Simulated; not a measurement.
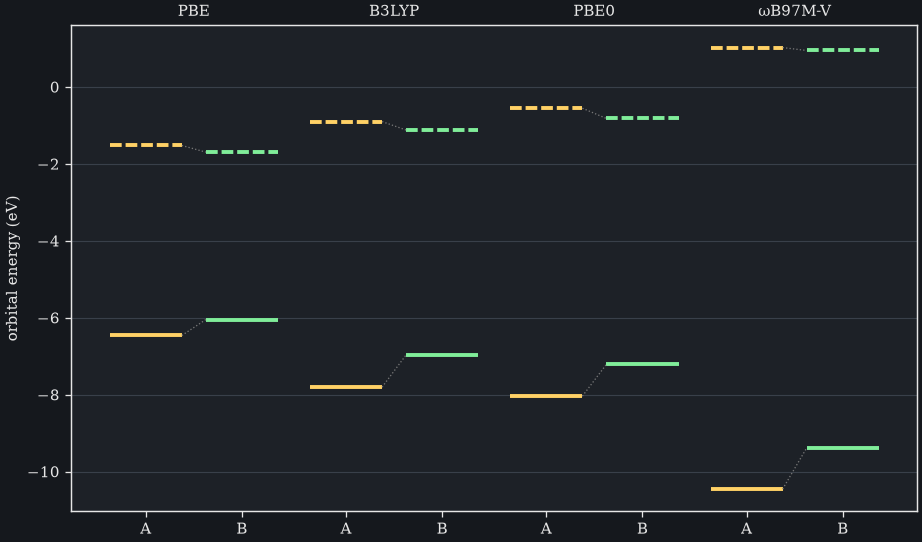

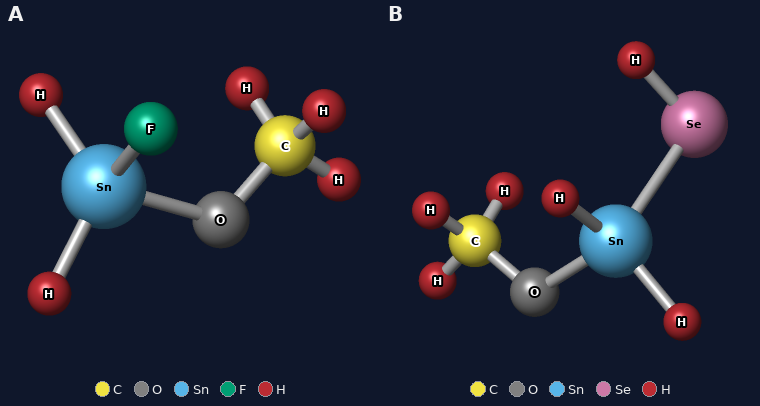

One change: A, CH₅FOSn (SMILES C[O][SnH2][F]), becomes B, CH₆OSeSn (SMILES C[O][SnH2][SeH]). F on Sn is replaced by SeH. HOMO (solid) and LUMO (dashed) computed in def2-TZVPP at PBE0-D4/def2-TZVP geometries, both minima by their frequencies, gas phase. Empty levels above zero depend strongly on the basis.

**What does the change do to HOMO and LUMO?**

PBE: the HOMO rises by 0.41 eV, the LUMO falls by 0.17 eV, and the separation goes from 4.94 to 4.35 eV. B3LYP: the HOMO rises by 0.84 eV, the LUMO falls by 0.22 eV, and the separation goes from 6.90 to 5.84 eV. PBE0: the HOMO rises by 0.83 eV, the LUMO falls by 0.27 eV, and the separation goes from 7.49 to 6.39 eV. ωB97M-V: the HOMO rises by 1.07 eV, the LUMO falls by 0.08 eV, and the separation goes from 11.48 to 10.33 eV.

**Do the functionals agree on the effect?**

They agree on the direction for both levels; the HOMO shift lies between 0.41 and 1.07 eV and the LUMO shift between −0.27 and −0.08 eV, while the separations themselves differ by up to 6.5 eV between functionals.

Known limits of this run: core potentials past krypton; spin-orbit coupling is left out, and with Sn it can shift these values; one conformer of each flexible molecule.
